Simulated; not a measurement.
## Run report: AlSiP, single-point calculation (part 1 of 2)

- system: AlSiP (slab, 3 atoms in the cell)
- method: DFT PBE+D3(BJ), scalar-relativistic, plane waves, PAW, PAW set soft_1, spin-polarised

Figures and captions count atoms from 1; the log counts them from 0 in places.

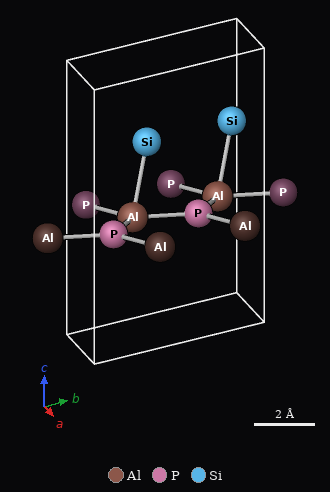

Figure 1. The structure as given in the input (ball-and-stick view of the 1 × 2 repeat of the cell, with the vacuum cut short, seen slightly off an axis; neighbours outside the cell are drawn fainter). Near neighbours in the crystal (not all of them lie inside the picture): Al has 3 P at 2.27 Å and 1 Si at 2.58 Å; P has 3 Al at 2.27 Å; Si has 1 Al at 2.58 Å.

The input:
```yaml
crystal:
  lattice:
    - [3.9263056458, 0.0, 0.0]
    - [-1.9631528229, 3.4002804323, 0.0]
    - [0.0, 0.0, 17.3087508995]
  atoms:
    - { symbol: Al, position: [0.3333333333, 0.6666666667, 0.2316025531] }
    - { symbol: P, position: [0.6666666667, 0.3333333333, 0.2310969765] }
    - { symbol: Si, position: [0.3333333333, 0.8333333333, 0.3760381634], spin: 2.0 }
basis:
  ecutwfc: 420
kpoints:
  mp_grid: { grid: [9, 9, 1] }
hamiltonian:
  xc: pbe
  pseudopotentials: { kind: paw, paw: { folder: soft_1 } }
  dispersion: d3bj
scf:
  occupations: { method: gaussian, width: 0.05 }
output:
  forces: true
  eigenvalues: true
  populations: true
  write_density: true
  write_potential: true
  elf: true
  volumetric_format: npy
magnetization:
  spin_polarized: true
efield:
  axis: 3
  dipole_correction: true
  ramp_width: 0.04
```

Hardware: 1 thread of Arm Neoverse V1, 24 GiB of memory available, shared host.

Command:
```bash
dft run input.yaml --threads 1 --pin off --max-ram 3072MiB --backend cpu --events-out ev --progress --plain --runs-dir out
```

What the program printed:
```
Engine: dft, aarch64-unknown-linux-gnu
Pseudopotentials: kind: paw
Pseudopotential: Al, paw, valence charge 3, recommended cutoff 420 eV (normal), [file]
Pseudopotential: P, paw, valence charge 5, recommended cutoff 420 eV (normal), [file]
Pseudopotential: Si, paw, valence charge 4, recommended cutoff 420 eV (normal), [file]
Functional definition: PBE
  parameter kappa = 0.804
  parameter beta = 0.06672455060314922
  exchange = pbe_x(kappa = kappa, mu = beta*pi^2/3)
  correlation = pbe_c(beta = beta)
Crystal: 3 atoms, lattice volume = 231.081 Å³
Basis set: ecut = 420 eV, 4569 PW (Γ), exchange–correlation on 54×54×240 points (8 copies of the dense FFT grid, shifted against one another)
Bands: 11, of which v1, the nominal top of the filled ones, is band 6 counted from 1 (5 counted from 0)
Symmetry: 1 space group operations
k-points: 41 of 81 (time reversal used)
Non-local potential: Al, projectors of the file, l = 0: 2, l = 1: 2, l = 2: 1
Non-local potential: P, projectors of the file, l = 0: 2, l = 1: 2, l = 2: 1
Non-local potential: Si, projectors of the file, l = 0: 2, l = 1: 2, l = 2: 1
PAW form: soft (Blöchl's): semilocal exchange-correlation on the pseudo side does not see the compensation charge
PAW one-centre angular grid: Al, 110 points (default); XC on 64 Gauss nodes
PAW one-centre angular grid: P, 110 points (default); XC on 64 Gauss nodes
PAW one-centre angular grid: Si, 110 points (default); XC on 64 Gauss nodes
Initial density: superposition of atomic densities (neutral atoms: chi_scale 0, normalization atom)
Starting moments: Σ|m| = 2 μB on 1 of 3 sites
Initial wavefunctions: pseudopotential atomic-orbital guess
Functional: x = pbe(κ = 0.804, μ = 0.2195149727645171), c = pbe(β = 0.06672455060314922)
SCF iter   1: F=—  HF=-1927.482331 eV  |F-HF|=—  |Δ(HF+E_count)|=         —  Δρ=1.58e-2 (↑1.58e-2 ↓1.20e-2)  dr2=3.18e0  dr2_m=1.45e-1  M=1.053 μB ∫|m|=1.068 μB  β_m=0.30  ethr=3.10e-3  p=0.000 e·Å  D=6.79e-8 V/Å  ΔV_dip=-0.00 eV  dr2_dipole=1.87e-1  V_vac-E_F(+/−)=5.40/5.40 eV  ⟨swp⟩=11.0  Hψ=9918  notcnv=0
efield: sawtooth ramp at fractional position 0.7836 (placed from the atoms, in the widest stretch of the axis that holds none; the zero of the levels goes with the place), width 0.0400; the density the first Hamiltonian is built on has a dipole p = 0.000 e·Å; the dipole correction subtracts the counter field D = 6.79e-8 V/Å, which shifts the + side's vacuum level by -0.00 eV against the − side's; the planar-averaged density in the ramp window peaks in size at 7.3e-8 e/Å³
preconditioner: auto → LDOS  [metal: Δε(μ)=0.015 eV  Ē_g=7.508 eV  σ=0.050 eV  W_gap=0.17  n_scr=8 (ndim 8)  ℏωp=8.1 eV  f_vac=0.559  D(μ)=2.62/eV (n_scr^D=6)]
spin=Collinear: LDOS preconditioning applied to the charge; magnetization (m = ρ↑ − ρ↓) channel mixes plain (no charge-response kernel on spin).
SCF iter   2: F=—  HF=-1927.259518 eV  |F-HF|=—  |Δ(HF+E_count)|=   2.23e-1  Δρ=1.15e-2 (↑1.15e-2 ↓8.31e-3)  dr2=1.68e0  dr2_m=8.58e-2  M=0.985 μB ∫|m|=0.998 μB  β_m=0.30  ethr=3.10e-3  p=-0.022 e·Å  D=-1.70e-2 V/Å  ΔV_dip=0.29 eV  dr2_dipole=1.46e-1  V_vac-E_F(+/−)=5.31/5.01 eV  ⟨swp⟩=2.6  Hψ=2003  notcnv=0  defer=55  κ⁻¹=1.0e0(r=1)
SCF iter   3: F=—  HF=-1927.017647 eV  |F-HF|=—  |Δ(HF+E_count)|=   2.42e-1  Δρ=5.88e-3 (↑5.88e-3 ↓5.09e-3)  dr2=9.01e-2  dr2_m=5.24e-2  M=0.806 μB ∫|m|=0.825 μB  β_m=0.30  ethr=3.10e-3  p=-0.058 e·Å  D=-4.52e-2 V/Å  ΔV_dip=0.78 eV  dr2_dipole=1.71e-2  V_vac-E_F(+/−)=4.85/4.07 eV  ⟨swp⟩=3.3  Hψ=2154  notcnv=0  defer=56  κ⁻¹=8.0e-3(r=2)
SCF iter   4: F=—  HF=-1927.077841 eV  |F-HF|=—  |Δ(HF+E_count)|=   6.02e-2  Δρ=4.43e-3 (↑4.43e-3 ↓3.94e-3)  dr2=1.66e-2  dr2_m=3.52e-2  M=0.701 μB ∫|m|=0.719 μB  β_m=0.30  ethr=7.51e-4  p=-0.044 e·Å  D=-3.43e-2 V/Å  ΔV_dip=0.59 eV  dr2_dipole=1.51e-3  V_vac-E_F(+/−)=4.81/4.21 eV  ⟨swp⟩=2.2  Hψ=1858  notcnv=0  defer=63  κ⁻¹=7.5e-4(r=3)
SCF iter   5: F=—  HF=-1927.118683 eV  |F-HF|=—  |Δ(HF+E_count)|=   4.08e-2  Δρ=3.69e-3 (↑3.69e-3 ↓3.54e-3)  dr2=5.29e-3  dr2_m=2.66e-2  M=0.570 μB ∫|m|=0.591 μB  β_m=0.30  ethr=1.39e-4  p=-0.043 e·Å  D=-3.40e-2 V/Å  ΔV_dip=0.59 eV  dr2_dipole=1.24e-4  V_vac-E_F(+/−)=4.75/4.16 eV  ⟨swp⟩=2.4  Hψ=1220  notcnv=0  defer=63  κ⁻¹=3.6e-4(r=4)
SCF iter   6: F=—  HF=-1927.149332 eV  |F-HF|=—  |Δ(HF+E_count)|=   3.06e-2  Δρ=3.08e-3 (↑3.08e-3 ↓2.87e-3)  dr2=2.37e-3  dr2_m=1.84e-2  M=0.493 μB ∫|m|=0.513 μB  β_m=0.30  ethr=4.41e-5  p=-0.046 e·Å  D=-3.57e-2 V/Å  ΔV_dip=0.62 eV  dr2_dipole=5.26e-5  V_vac-E_F(+/−)=4.75/4.13 eV  ⟨swp⟩=2.7  Hψ=1448  notcnv=0  defer=62  κ⁻¹=1.3e-4(r=5)
SCF iter   7: F=—  HF=-1927.170412 eV  |F-HF|=—  |Δ(HF+E_count)|=   2.11e-2  Δρ=2.43e-3 (↑2.43e-3 ↓2.36e-3)  dr2=5.27e-4  dr2_m=1.21e-2  M=0.443 μB ∫|m|=0.459 μB  β_m=0.30  ethr=1.97e-5  p=-0.047 e·Å  D=-3.65e-2 V/Å  ΔV_dip=0.63 eV  dr2_dipole=1.43e-5  V_vac-E_F(+/−)=4.71/4.07 eV  ⟨swp⟩=2.7  Hψ=1467  notcnv=0  defer=62  κ⁻¹=2.6e-5(r=6)
SCF iter   8: F=—  HF=-1927.184158 eV  |F-HF|=—  |Δ(HF+E_count)|=   1.37e-2  Δρ=1.95e-3 (↑1.95e-3 ↓1.90e-3)  dr2=1.97e-4  dr2_m=7.84e-3  M=0.407 μB ∫|m|=0.420 μB  β_m=0.73  ethr=4.39e-6  p=-0.048 e·Å  D=-3.78e-2 V/Å  ΔV_dip=0.66 eV  dr2_dipole=1.19e-6  V_vac-E_F(+/−)=4.69/4.03 eV  ⟨swp⟩=2.1  Hψ=1290  notcnv=0  defer=62
Mixer restart at iter 8: flushing history
spin-set hold released at iteration 8 (site moments contracting): the magnetisation degrees of freedom join the quasi-Newton model from the next iteration; the mixer history was flushed
SCF iter   9: F=—  HF=-1927.203401 eV  |F-HF|=—  |Δ(HF+E_count)|=   1.92e-2  Δρ=1.11e-3 (↑1.11e-3 ↓1.11e-3)  dr2=3.79e-4  dr2_m=2.56e-3  M=0.324 μB ∫|m|=0.331 μB  β_m=0.52  ethr=1.64e-6  p=-0.048 e·Å  D=-3.80e-2 V/Å  ΔV_dip=0.66 eV  dr2_dipole=3.03e-5  V_vac-E_F(+/−)=4.67/4.01 eV  ⟨swp⟩=3.4  Hψ=1836  notcnv=0  defer=62
density mixer auto → msr1: a metal under ldos (density of states about μ 0.93 of a free-electron gas's, 8 screened modes)
SCF iter  10: F=—  HF=-1927.213907 eV  |F-HF|=—  |Δ(HF+E_count)|=   1.05e-2  Δρ=4.22e-4 (↑3.61e-4 ↓4.22e-4)  dr2=3.91e-4  dr2_m=2.78e-4  M=0.165 μB ∫|m|=0.168 μB  β_m=0.76  ethr=1.64e-6  p=-0.050 e·Å  D=-3.90e-2 V/Å  ΔV_dip=0.68 eV  dr2_dipole=3.83e-8  V_vac-E_F(+/−)=4.68/4.01 eV  ⟨swp⟩=3.8  Hψ=2274  notcnv=0  defer=57
SCF iter  11: F=—  HF=-1927.215473 eV  |F-HF|=—  |Δ(HF+E_count)|=   1.57e-3  Δρ=2.24e-4 (↑2.21e-4 ↓2.24e-4)  dr2=1.55e-4  dr2_m=8.73e-5  M=0.087 μB ∫|m|=0.089 μB  β_m=0.88  ethr=1.64e-6  p=-0.051 e·Å  D=-3.99e-2 V/Å  ΔV_dip=0.69 eV  dr2_dipole=1.03e-5  V_vac-E_F(+/−)=4.68/3.99 eV  ⟨swp⟩=2.3  Hψ=1768  notcnv=0  defer=51
SCF iter  12: F=—  HF=-1927.216057 eV  |F-HF|=—  |Δ(HF+E_count)|=   5.84e-4  Δρ=1.29e-4 (↑1.07e-4 ↓1.29e-4)  dr2=9.01e-5  dr2_m=2.46e-5  M=0.047 μB ∫|m|=0.048 μB  β_m=0.94  ethr=1.29e-6  p=-0.051 e·Å  D=-4.01e-2 V/Å  ΔV_dip=0.69 eV  dr2_dipole=1.04e-5  V_vac-E_F(+/−)=4.67/3.98 eV  ⟨swp⟩=2.1  Hψ=1400  notcnv=0  defer=51
SCF iter  13: F=—  HF=-1927.216212 eV  |F-HF|=—  |Δ(HF+E_count)|=   1.56e-4  Δρ=6.78e-5 (↑6.55e-5 ↓6.78e-5)  dr2=2.15e-5  dr2_m=8.36e-6  M=0.028 μB ∫|m|=0.029 μB  β_m=0.97  ethr=7.51e-7  p=-0.051 e·Å  D=-4.01e-2 V/Å  ΔV_dip=0.69 eV  dr2_dipole=4.44e-6  V_vac-E_F(+/−)=4.67/3.97 eV  ⟨swp⟩=2.1  Hψ=1327  notcnv=0  defer=52
SCF iter  14: F=—  HF=-1927.216278 eV  |F-HF|=—  |Δ(HF+E_count)|=   6.54e-5  Δρ=2.77e-5 (↑2.71e-5 ↓2.77e-5)  dr2=2.04e-6  dr2_m=1.37e-6  M=0.011 μB ∫|m|=0.011 μB  β_m=0.97  ethr=1.79e-7  p=-0.051 e·Å  D=-4.00e-2 V/Å  ΔV_dip=0.69 eV  dr2_dipole=7.95e-9  V_vac-E_F(+/−)=4.67/3.97 eV  ⟨swp⟩=2.8  Hψ=1695  notcnv=0  defer=52
SCF iter  15: F=—  HF=-1927.216288 eV  |F-HF|=—  |Δ(HF+E_count)|=   9.82e-6  Δρ=1.27e-5 (↑1.18e-5 ↓1.27e-5)  dr2=3.32e-7  dr2_m=2.78e-7  M=0.004 μB ∫|m|=0.005 μB  β_m=0.98  ethr=1.70e-8  p=-0.051 e·Å  D=-4.00e-2 V/Å  ΔV_dip=0.69 eV  dr2_dipole=1.08e-8  V_vac-E_F(+/−)=4.67/3.97 eV  ⟨swp⟩=3.1  Hψ=1787  notcnv=0  defer=52
SCF iter  16: F=—  HF=-1927.216290 eV  |F-HF|=—  |Δ(HF+E_count)|=   2.47e-6  Δρ=5.12e-6 (↑3.85e-6 ↓5.12e-6)  dr2=3.44e-7  dr2_m=2.22e-8  M=0.000 μB ∫|m|=0.001 μB  β_m=0.94  ethr=2.77e-9  p=-0.051 e·Å  D=-4.00e-2 V/Å  ΔV_dip=0.69 eV  dr2_dipole=7.04e-8  V_vac-E_F(+/−)=4.67/3.97 eV  ⟨swp⟩=3.3  Hψ=1823  notcnv=0  defer=52
SCF iter  17: F=—  HF=-1927.216290 eV  |F-HF|=—  |Δ(HF+E_count)|=   1.17e-7  Δρ=2.39e-6 (↑2.39e-6 ↓1.86e-6)  dr2=9.02e-9  dr2_m=8.61e-9  M=0.001 μB ∫|m|=0.001 μB  β_m=0.97  ethr=8.33e-10  p=-0.051 e·Å  D=-4.00e-2 V/Å  ΔV_dip=0.69 eV  dr2_dipole=8.30e-10  V_vac-E_F(+/−)=4.67/3.97 eV  ⟨swp⟩=15.2  Hψ=8212  notcnv=0
SCF iter  18: F=—  HF=-1927.216290 eV  |F-HF|=—  |Δ(HF+E_count)|=   8.83e-8  Δρ=8.30e-7 (↑6.50e-7 ↓8.30e-7)  dr2=2.15e-9  dr2_m=1.01e-9  M=0.000 μB ∫|m|=0.000 μB  β_m=0.98  ethr=7.52e-11  p=-0.051 e·Å  D=-4.00e-2 V/Å  ΔV_dip=0.69 eV  dr2_dipole=4.32e-10  V_vac-E_F(+/−)=4.67/3.97 eV  ⟨swp⟩=11.2  Hψ=6577  notcnv=0
SCF iter  19: F=—  HF=-1927.216290 eV  |F-HF|=—  |Δ(HF+E_count)|=   9.85e-9  Δρ=2.47e-7 (↑1.93e-7 ↓2.47e-7)  dr2=2.69e-10  dr2_m=8.74e-11  M=0.000 μB ∫|m|=0.000 μB  β_m=0.99  ethr=1.79e-11  p=-0.051 e·Å  D=-4.00e-2 V/Å  ΔV_dip=0.69 eV  dr2_dipole=5.05e-11  V_vac-E_F(+/−)=4.67/3.97 eV  ⟨swp⟩=9.9  Hψ=5945  notcnv=0
SCF iter  20: F=-1927.216290 eV  HF=-1927.216290 eV  |F-HF|=3.16e-11  |Δ(HF+E_count)|=  5.48e-10  Δρ=8.57e-8 (↑8.57e-8 ↓8.07e-8)  dr2=3.66e-11  dr2_m=9.66e-12  M=0.000 μB ∫|m|=0.000 μB  ethr=2.25e-12  p=-0.051 e·Å  D=-4.00e-2 V/Å  ΔV_dip=0.69 eV  dr2_dipole=8.08e-14  V_vac-E_F(+/−)=4.67/3.97 eV  ⟨swp⟩=8.2  Hψ=4703  notcnv=0
SCF 1 converged in 20 iterations: F = -1927.216290 eV  dr2 = 3.66e-11
  greatest PAW one-centre occupation: 0.782 electrons in one spin orbital (limit 2), on the P atom at site 1 (counted from 0), in its partial waves of l = 0
```

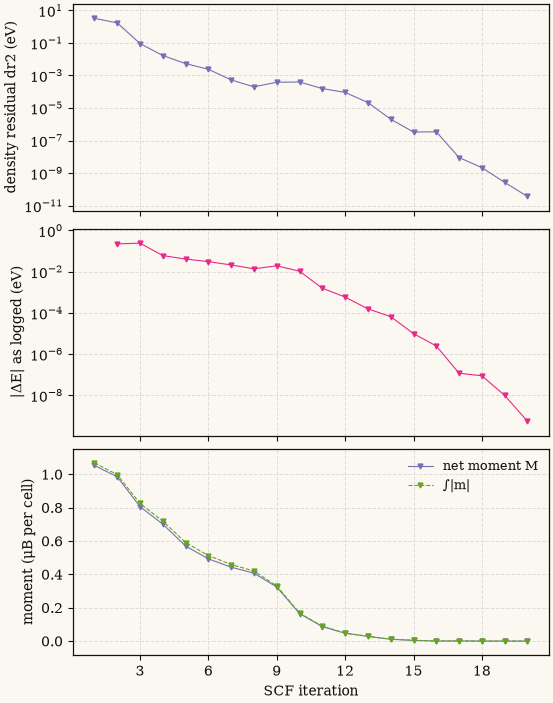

Figure 2. Convergence of the self-consistent field: density residual dr2, size of the energy change and magnetic moment against the SCF iteration. The residual falls almost steadily, with no more than small rises. The net moment goes from 1.1 to 0.0 μB per cell, and ∫|m| falls to zero.

Run time: the PBE+D3(BJ) single point behind this (3 atoms in its input) took 62 s of wall time on one thread of Arm Neoverse V1. The machine was shared, so the time is rough. The program was a development build.
